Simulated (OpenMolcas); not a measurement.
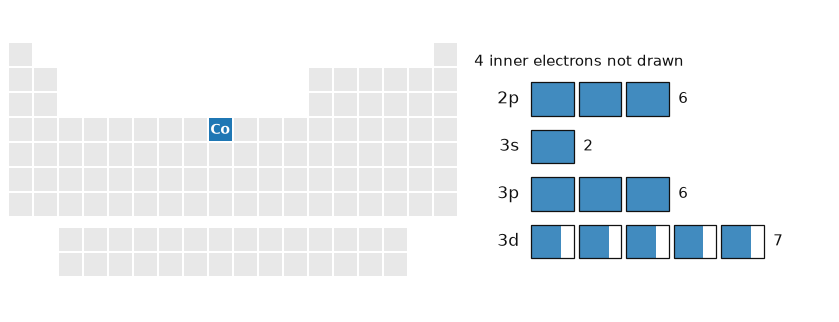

Fig. 1: Left, the place of cobalt in the periodic table; right, the outer shells of the leading configuration of the lowest level: a box for each of the 2l + 1 orbitals, shaded by the share of the shell that is filled, with the electron count at the right.

## Multiconfigurational calculation for Co²⁺ complex (part 1 of 2)

System: Co²⁺ with 6 ligands (F; octahedron, 2.06 Å), neutralised by 6 outer point charges of +0.67 e, whose field is part of the energies.
Method: state-averaged CASSCF, active space 7 electrons in the shell 3d, basis ANO-RCC-VDZP on the metal and ANO-RCC-VDZP on the ligands, DKH2 scalar Hamiltonian, spin-orbit coupling by RASSI with atomic mean-field integrals (OpenMolcas).

## Input
```
&GATEWAY
Coord
7

Co 0.0 0.0 0.0
F 2.060000 0.000000 0.000000
F 0.000000 2.060000 0.000000
F -2.060000 0.000000 0.000000
F 0.000000 -2.060000 0.000000
F 0.000000 0.000000 2.060000
F 0.000000 0.000000 -2.060000
Basis=Co.ANO-RCC-VDZP,F.ANO-RCC-VDZP
Group=XYZ
NoMove
AngMom=0.0 0.0 0.0
AMFI
RICD
XField
3 Angstrom 0
4.860000 0.000000 0.000000 0.666667
0.000000 4.860000 0.000000 0.666667
0.000000 0.000000 4.860000 0.666667
&SEWARD
&RASSCF
FileOrb=start.orb
Symmetry=1
Spin=4
nActEl=7 0 0
Inactive=18 21
Ras2=5 0
CIRoot=10 10 1
SDav=10
CIMx=300
Iter=150 100
PrWF=0.3
OrbListing=Nothing
MaxOrb=1
LevShft=1.0
>>> COPY $Project.JobIph JOB001
&RASSCF
FileOrb=start.orb
Symmetry=1
Spin=2
nActEl=7 0 0
Inactive=18 21
Ras2=5 0
CIRoot=40 40 1
SDav=40
CIMx=300
Iter=150 100
PrWF=0.3
OrbListing=Nothing
MaxOrb=0
LevShft=1.0
>>> COPY $Project.JobIph JOB002
&RASSI
NrOfJobIphs=2 10 40
1 2 3 4 5 6 7 8 9 10
1 2 3 4 5 6 7 8 9 10 11 12 13 14 15 16 17 18 19 20 21 22 23 24 25 26 27
28 29 30 31 32 33 34 35 36 37 38 39 40
IphNames
JOB001
JOB002
EJob
SpinOrbit
DIPRint=1.0
SOCoupling=1000.0
Subsets=2
Property=9
'ANGMOM' 1 'ANGMOM' 2 'ANGMOM' 3 'MLTPL  1' 1 'MLTPL  1' 2 'MLTPL  1' 3
'AMFI' 1 'AMFI' 2 'AMFI' 3
SOProperty=3
'ANGMOM' 1 'ANGMOM' 2 'ANGMOM' 3
```

The file start.orb holds starting orbitals from an earlier step. A driver script formed the levels outside the program, from RASSI's spin-orbit matrix and the active-space energies, averaged over the components of each term or state.

Command:
```bash
OMP_NUM_THREADS=1 MOLCAS_MEM=2457 MOLCAS_PROJECT=a pymolcas a.inp > a.log  # once for each step of the input, in one work folder
```

## Log (extracts)
```
--- SEWARD ---
Basis set label: CO.ANO-RCC...5S4P2D1F.

      Electronic valence basis set:
      ------------------
      Associated Effective Charge  27.000000 au
      Associated Actual Charge     27.000000 au
      Nuclear Model: Point charge

      Shell  nPrim  nBasis  Cartesian Spherical Contaminant
         s      21       5        X
         p      15       4        X
         d      10       2                 X
         f       6       1                 X
                  Relativistic Douglas-Kroll-Hess integrals:
                    - DKH order of Hamiltonian: 2
                    - DKH order of Properties : 0
                  Atomic mean-field integrals
--- RASSCF ---
Wave function specifications:
      -----------------------------

      Number of closed shell electrons          78
      Number of electrons in active shells       7
      Max number of holes in RAS1 space          0
      Max nr of electrons in RAS3 space          0
      Number of inactive orbitals               39
      Number of active orbitals                  5
      Number of secondary orbitals              74
      Spin quantum number                      1.5
      State symmetry                             1
Orbital specifications:
      -----------------------

      Symmetry species                           1   2
                                                ag  au
      Frozen orbitals                            0   0
      Inactive orbitals                         18  21
      Active orbitals                            5   0
      RAS1 orbitals                              0   0
      RAS2 orbitals                              5   0
      RAS3 orbitals                              0   0
      Secondary orbitals                        34  40
      Deleted orbitals                           0   0
      Number of basis functions                 57  61
      Number of CSFs                            10
      Number of root(s) required                10
      Iter CI   SX   CI       RASSCF       Energy    max ROT     max BLB   max BLB  Level Ln srch  Step   QN
          iter iter root      energy       change     param      element    value   shift minimum  type update
 Nr of preliminary CI iterations:   1
      Total energies have been shifted. Add                -1000.00 au
        1   1   10    0  -989.61172236    0.00E+00   6.03E-02   16  50 1 -3.56E-01*  1.08   0.00    SX    NO
        2   1   11    0  -990.34669765   -7.35E-01* -3.32E-02    9  36 2 -9.64E-02*  0.77   0.00    SX    NO
        3   1   10    0  -990.40019109   -5.35E-02* -9.05E-03   15  49 1  4.48E-02*  0.73   0.00    SX    NO
        4   1   10    0  -990.40519714   -5.01E-03* -5.51E-03    6  30 1 -1.49E-02*  0.75   0.00    SX    NO
        5   1    9    0  -990.40631895   -1.12E-03* -5.69E-03    6  30 1 -1.01E-02*  0.74   2.07    LS   YES
        6   1    9    0  -990.40672702   -4.08E-04* -3.36E-03    4  32 2 -1.06E-02*  0.74   1.03    QN   YES
        7   1    9    0  -990.40691796   -1.91E-04* -2.27E-03   15  49 1 -2.90E-03*  0.75   1.16    QN   YES
        8   1    8    0  -990.40698108   -6.31E-05* -9.68E-04    5  31 1 -1.45E-03*  0.75   1.43    LS   YES
        9   1    8    0  -990.40698728   -6.21E-06*  1.83E-04    5  31 1 -8.37E-04*  0.75   1.00    QN   YES
       10   1    7    0  -990.40699239   -5.11E-06* -1.85E-04    6  24 1 -3.58E-04*  0.75   1.27    QN   YES
       11   1    7    0  -990.40699343   -1.04E-06* -1.07E-04    6  24 1 -1.70E-04*  0.75   1.32    QN   YES
       12   1    6    0  -990.40699359   -1.67E-07*  3.57E-05    6  24 1 -5.72E-05   0.75   1.24    QN   YES
       13   1    5    0  -990.40699362   -2.14E-08* -1.32E-05   18  24 2  2.05E-05   0.75   1.36    QN   YES
       14   1    5    0  -990.40699362   -5.14E-09  -3.65E-06   14  22 2 -8.39E-06   0.75   1.13    QN   YES
      Convergence after 14 iterations
       15   1    5    0  -990.40699362   -6.73E-10  -3.65E-06   10  23 2 -3.24E-06   0.75   1.13    QN   YES
      Natural orbitals and occupation numbers for root  1
      sym 1:   1.879360   1.120640   1.120640   1.879360   1.000000
      Natural orbitals and occupation numbers for root  2
      sym 1:   1.879377   1.879377   1.120623   1.000000   1.120623
      Natural orbitals and occupation numbers for root  3
      sym 1:   1.000000   1.879400   1.120600   1.879400   1.120600
::    RASSCF root number  1 Total energy:  -1990.44963270
::    RASSCF root number  2 Total energy:  -1990.44963270
::    RASSCF root number  3 Total energy:  -1990.44963270
::    RASSCF root number  4 Total energy:  -1990.42661155
::    RASSCF root number  5 Total energy:  -1990.42661155
::    RASSCF root number  6 Total energy:  -1990.42661155
::    RASSCF root number  7 Total energy:  -1990.39910272
::    RASSCF root number  8 Total energy:  -1990.34736692
::    RASSCF root number  9 Total energy:  -1990.34736692
::    RASSCF root number 10 Total energy:  -1990.34736692
--- RASSCF ---
Wave function specifications:
      -----------------------------

      Number of closed shell electrons          78
      Number of electrons in active shells       7
      Max number of holes in RAS1 space          0
      Max nr of electrons in RAS3 space          0
      Number of inactive orbitals               39
      Number of active orbitals                  5
      Number of secondary orbitals              74
      Spin quantum number                      0.5
      State symmetry                             1
Orbital specifications:
      -----------------------

      Symmetry species                           1   2
                                                ag  au
      Frozen orbitals                            0   0
      Inactive orbitals                         18  21
      Active orbitals                            5   0
      RAS1 orbitals                              0   0
      RAS2 orbitals                              5   0
      RAS3 orbitals                              0   0
      Secondary orbitals                        34  40
      Deleted orbitals                           0   0
      Number of basis functions                 57  61
      Number of CSFs                            40
      Number of root(s) required                40
      Iter CI   SX   CI       RASSCF       Energy    max ROT     max BLB   max BLB  Level Ln srch  Step   QN
          iter iter root      energy       change     param      element    value   shift minimum  type update
 Nr of preliminary CI iterations:   1
      Total energies have been shifted. Add                -1000.00 au
        1   1    9    0  -990.28640829    0.00E+00   7.05E-03   20  26 1 -1.50E-02*  0.74   0.00    SX    NO
        2   1    9    0  -990.28691452   -5.06E-04* -3.78E-03    7  34 2 -1.02E-02*  0.75   0.00    SX    NO
        3   1    8    0  -990.28699655   -8.20E-05*  1.05E-03   20  26 1 -3.02E-03*  0.74   0.00    SX    NO
        4   1    8    0  -990.28701147   -1.49E-05* -6.88E-04    7  34 2 -1.94E-03*  0.74   0.00    SX    NO
        5   1    7    0  -990.28701440   -2.93E-06*  2.36E-04   20  26 1 -6.70E-04*  0.74   0.86    QN   YES
        6   1    7    0  -990.28701512   -7.16E-07*  1.21E-04   20  26 1 -1.39E-04*  0.74   1.33    QN   YES
        7   1    6    0  -990.28701518   -6.36E-08*  1.42E-05   10  30 1 -3.33E-05   0.74   1.08    QN   YES
        8   1    5    0  -990.28701519   -5.91E-09   1.95E-05   10  30 1 -2.16E-05   0.74   1.21    QN   YES
      Convergence after  8 iterations
        9   1    5    0  -990.28701519   -4.14E-09   1.95E-05   10  30 1 -5.20E-06   0.74   1.21    QN   YES
      Natural orbitals and occupation numbers for root  1
      sym 1:   1.936426   1.888041   1.032168   0.222740   1.920625
      Natural orbitals and occupation numbers for root  2
      sym 1:   1.893636   1.942020   0.222740   1.032168   1.909436
      Natural orbitals and occupation numbers for root  3
      sym 1:   1.091505   1.871961   1.127969   1.036604   1.871961
::    RASSCF root number  1 Total energy:  -1990.37553925
::    RASSCF root number  2 Total energy:  -1990.37553925
::    RASSCF root number  3 Total energy:  -1990.35803889
::    RASSCF root number  4 Total energy:  -1990.35803889
::    RASSCF root number  5 Total energy:  -1990.35803889
::    RASSCF root number  6 Total energy:  -1990.35757381
::    RASSCF root number  7 Total energy:  -1990.35757381
::    RASSCF root number  8 Total energy:  -1990.35757381
::    RASSCF root number  9 Total energy:  -1990.34339031
::    RASSCF root number 10 Total energy:  -1990.33221193
::    RASSCF root number 11 Total energy:  -1990.33221193
::    RASSCF root number 12 Total energy:  -1990.33221193
::    RASSCF root number 13 Total energy:  -1990.32265645
::    RASSCF root number 14 Total energy:  -1990.32265645
::    RASSCF root number 15 Total energy:  -1990.32265645
::    RASSCF root number 16 Total energy:  -1990.32125652
::    RASSCF root number 17 Total energy:  -1990.32125652
::    RASSCF root number 18 Total energy:  -1990.32125652
::    RASSCF root number 19 Total energy:  -1990.31274012
::    RASSCF root number 20 Total energy:  -1990.31274012
::    RASSCF root number 21 Total energy:  -1990.30047942
::    RASSCF root number 22 Total energy:  -1990.30047942
::    RASSCF root number 23 Total energy:  -1990.29996855
::    RASSCF root number 24 Total energy:  -1990.29996855
::    RASSCF root number 25 Total energy:  -1990.29996855
::    RASSCF root number 26 Total energy:  -1990.29974383
::    RASSCF root number 27 Total energy:  -1990.29974383
::    RASSCF root number 28 Total energy:  -1990.29974383
::    RASSCF root number 29 Total energy:  -1990.23901490
::    RASSCF root number 30 Total energy:  -1990.23901490
```

(Continued in part 2.) Outcome of the run: converged.

The OpenMolcas run behind this (7 atoms in its input) took 15 s on one thread of Arm Neoverse V2. The host was shared, so the time is rough.
